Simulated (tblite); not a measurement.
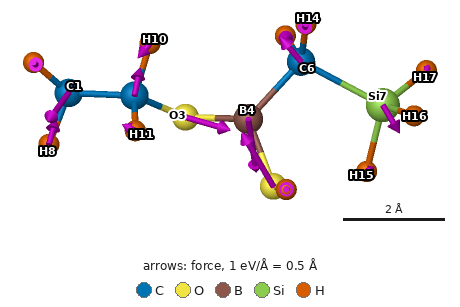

Starting geometry of C3H10BO2Si (multiplicity 2) with the computed forces as purple arrows. Style: ball-and-stick. Shown at a tilt.

The calculation used GFN2-xTB geometry optimisation, gas phase (tblite 0.8.0). 

Q: What follows when this structure is relaxed?

A: It isn't relaxed: the largest force vector, on the B atom, is 3.09 eV/Å. The final displacements have little in common with the starting forces (cosine between the two patterns 0.16). Over 172 geometry steps the energy falls by 201.0 kJ/mol. An O atom moves most after the best rigid fit: 1.87 Å. Largest moves by element: O 1.87 Å, H 1.63 Å, B 0.82 Å, Si 0.78 Å, C 0.61 Å. Near-neighbour distances that change, for instance: B–O 1.453 → 1.349 Å, B–O 1.469 → 1.368 Å, C–Si 1.859 → 1.901 Å, C–H 1.112 → 1.070 Å. Among the angles between lasting bonds that change: C–O–B 108.0° → 123.0°, C–C–H 107.9° → 119.5°, C–C–H 111.2° → 120.0°. Among other motions, groups turn about C–O by about 25°, C–Si by about 20°. The run took 1.1 s on 1 thread of Arm Neoverse V1, on a shared host.
